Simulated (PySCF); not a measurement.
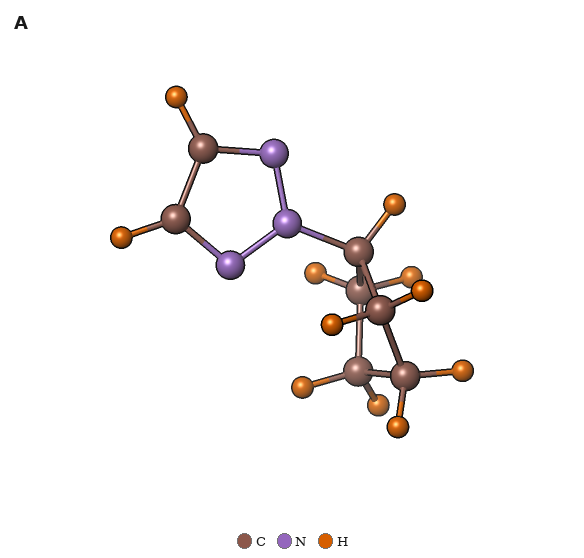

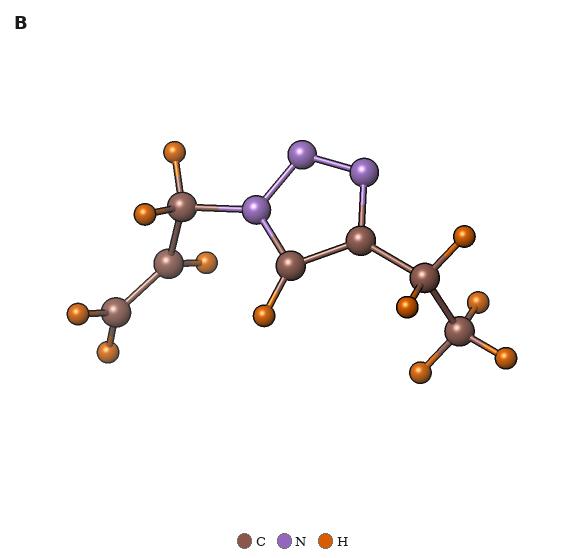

2 stationary structures of one formula. Geometries: GFN2-xTB. Electronic energies: PBE0/pcSseg-1 (PySCF 2.14.0), without zero-point energy. No frequency run is at hand to confirm each as a minimum. Each is one conformer, not always the lowest.

How are they related?

Answer. They are constitutional isomers of C7H11N3: A `c1cnn(C2CCCC2)n1`, B `C=CCn1cc(CC)nn1`.

Rank them by energy, lowest first.

Answer. A is lowest; B lies 23.2 kcal/mol above it.

Cost: of two timed runs behind this (PBE0/pcSseg-1 NMR shielding; inputs of 21 atoms), the shorter took 1.8 min of wall time and the longer 2.3 min, on one thread (processor not recorded).
